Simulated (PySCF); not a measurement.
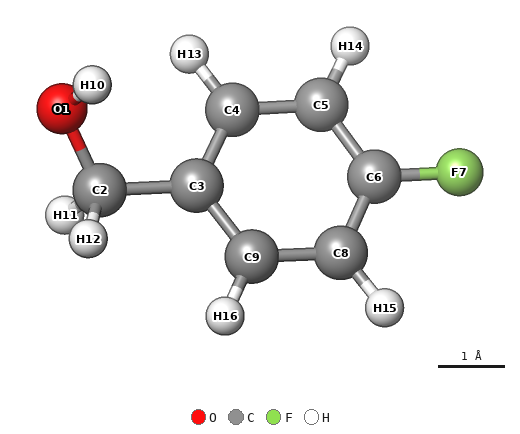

**Figure 1.** The structure (ball-and-stick view, seen at a tilt; atoms are numbered from 1 in the order of the input). Bond lengths as drawn: C–C 1.39 to 1.51 Å, C–F 1.33 Å, C–H 1.09 to 1.11 Å, C–O 1.40 Å and H–O 0.96 Å.

C₇H₇FO: NMR shielding calculation

The run: NMR shielding calculation of C₇H₇FO, SMILES OCc1ccc(F)cc1. Method and program: GIAO WP04/pcSseg-1 NMR shielding, non-relativistic, IEF-PCM chloroform (PySCF 2.14.0).

The geometry comes from this level: PBE0-D3(BJ)/def2-SVP. Figures and captions count atoms from 1; the log counts them from 0 in places.

The input:
```
{"job": {"xc": "WP04", "basis": "pcSseg-1", "solvent": "chloroform", "kind": "nmr", "pop": true}, "charge": 0, "multiplicity": 1}
O     -2.682454     0.823054     0.657920
C     -2.073926    -0.105481    -0.194440
C     -0.565747    -0.093255    -0.125606
C      0.111604     1.086657     0.198544
C      1.502576     1.126287     0.243503
C      2.217770    -0.029532    -0.045064
F      3.549501    -0.000317    -0.001532
C      1.574431    -1.217785    -0.370278
C      0.182301    -1.241050    -0.403852
H     -2.403550     0.621326     1.558180
H     -2.397407     0.164420    -1.214409
H     -2.438270    -1.137578    -0.019335
H     -0.471897     1.982243     0.423715
H      2.042820     2.040193     0.497542
H      2.169283    -2.107932    -0.582792
H     -0.330849    -2.175767    -0.648251
```

The first line tells a small driver script what to run in PySCF; the rest is the geometry in Å.

Run as:
```bash
OMP_NUM_THREADS=1 python <driver script> task.json out
```

The program's output:
```
coarse grid: 14120 points
cycle   1  E = -455.4718958733  dE =  1.364e+00  |g| = 1.133e+00  |ddm| = 3.989e+00
cycle   2  E = -455.2273700856  dE =  2.445e-01  |g| = 1.637e+00  |ddm| = 2.449e+00
cycle   3  E = -455.6857857253  dE = -4.584e-01  |g| = 1.788e-01  |ddm| = 1.723e+00
cycle   4  E = -455.6925137660  dE = -6.728e-03  |g| = 4.876e-02  |ddm| = 1.964e-01
cycle   5  E = -455.6930149808  dE = -5.012e-04  |g| = 2.154e-02  |ddm| = 5.676e-02
cycle   6  E = -455.6931229406  dE = -1.080e-04  |g| = 6.582e-03  |ddm| = 2.320e-02
cycle   7  E = -455.6931335220  dE = -1.058e-05  |g| = 1.467e-03  |ddm| = 6.825e-03
cycle   8  E = -455.6931339734  dE = -4.514e-07  |g| = 4.724e-04  |ddm| = 1.529e-03
final grid: 138872 points
cycle   9  E = -455.7929306021  dE = -7.204e-05  |g| = 8.386e-03  |ddm| = 5.790e-02
cycle  10  E = -455.7929189595  dE =  1.164e-05  |g| = 1.172e-02  |ddm| = 1.727e-02
cycle  11  E = -455.7929465341  dE = -2.757e-05  |g| = 1.630e-03  |ddm| = 1.061e-02
cycle  12  E = -455.7929469855  dE = -4.514e-07  |g| = 1.869e-04  |ddm| = 1.471e-03
cycle  13  E = -455.7929469880  dE = -2.491e-09  |g| = 1.421e-04  |ddm| = 2.324e-04
cycle  14  E = -455.7929469929  dE = -4.912e-09  |g| = 3.648e-05  |ddm| = 1.514e-04
cycle  15  E = -455.7929469933  dE = -3.268e-10  |g| = 1.068e-05  |ddm| = 3.893e-05
```

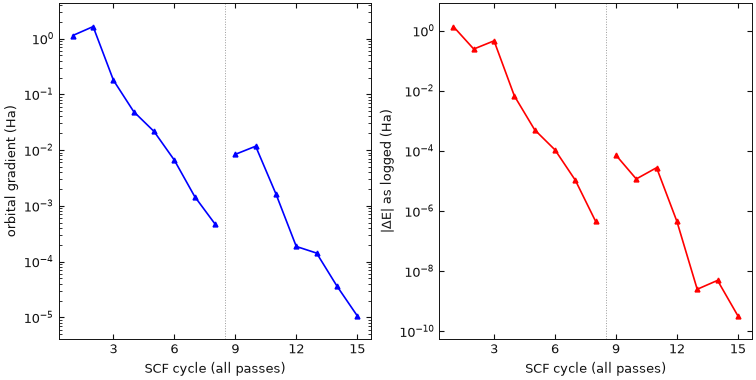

**Figure 2.** Convergence of the self-consistent field: orbital gradient and size of the energy change against the SCF cycle. The dotted line marks the change from a coarse to the final integration grid. The first 8 cycles use a coarse grid, the final grid takes over at cycle 9, and the field converges after 15 cycles in all.

```
converged SCF energy = -455.7929469933

GIAO shielding tensors (ppm)
atom      isotropic    diamagn.    paramagn.     s11        s22        s33       span
  0 O      286.509     391.624    -105.116    244.062    285.972    329.492     85.431
  1 C      104.054     242.712    -138.658     76.457     96.808    138.898     62.441
  2 C       27.191     263.349    -236.158    -66.030     -5.886    153.487    219.517
  3 C       39.191     253.985    -214.794    -67.040     19.203    165.411    232.451
  4 C       51.182     257.398    -206.216    -35.108     33.964    154.691    189.799
  5 C        1.914     257.828    -255.914    -83.754     18.487     71.011    154.765
  6 F      300.440     481.767    -181.327    228.775    309.060    363.484    134.710
  7 C       51.838     257.308    -205.470    -33.828     34.787    154.555    188.383
  8 C       40.135     254.228    -214.093    -60.528     25.935    155.000    215.528
  9 H       30.465      32.641      -2.176     23.227     27.734     40.433     17.206
 10 H       26.946      27.947      -1.001     23.058     27.101     30.678      7.620
 11 H       26.948      29.386      -2.438     21.414     27.746     31.685     10.270
 12 H       23.869      33.488      -9.619     19.766     22.659     29.181      9.416
 13 H       24.464      29.817      -5.353     20.865     24.961     27.567      6.702
 14 H       24.568      29.420      -4.852     21.012     25.154     27.538      6.526
 15 H       24.487      33.038      -8.552     20.807     24.352     28.301      7.495
```

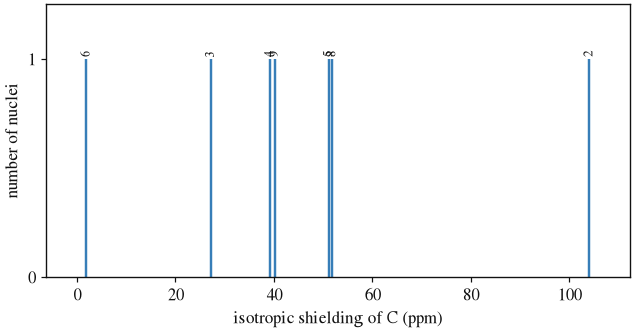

**Figure 3.** Isotropic shieldings of the carbon nuclei in this fixed geometry, labelled by atom number; shielding grows to the right, so chemical shift grows to the left. The least shielded is C6 (1.9 ppm), the most shielded C2 (104.1 ppm).

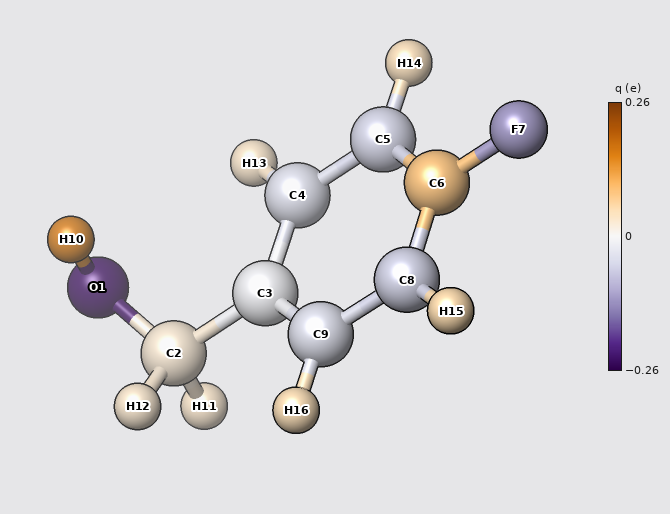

**Figure 4.** Hirshfeld charges, as the colour of each atom (ball-and-stick view, seen at a tilt; atoms are numbered from 1 in the order of the input). By element: O −0.25, C −0.06 to +0.09, F −0.12 and H +0.04 to +0.17 e.

Summary:

- outcome: converged
- total energy: −455.792947 hartree
- HOMO: −8.19 eV
- LUMO: −2.60 eV
- dipole moment: 1.79 D
- isotropic shielding, O: 286.5 ppm
- isotropic shielding, C: 1.9 to 104.1 ppm
- isotropic shielding, F: 300.4 ppm
- isotropic shielding, H: 23.9 to 30.5 ppm
- hardware: 1 CPU thread, shared host
- wall time: 47 s
- peak memory: 1.1 GiB

Hardware used: one thread of Intel Xeon Platinum 8259CL. The machine was shared with other jobs.
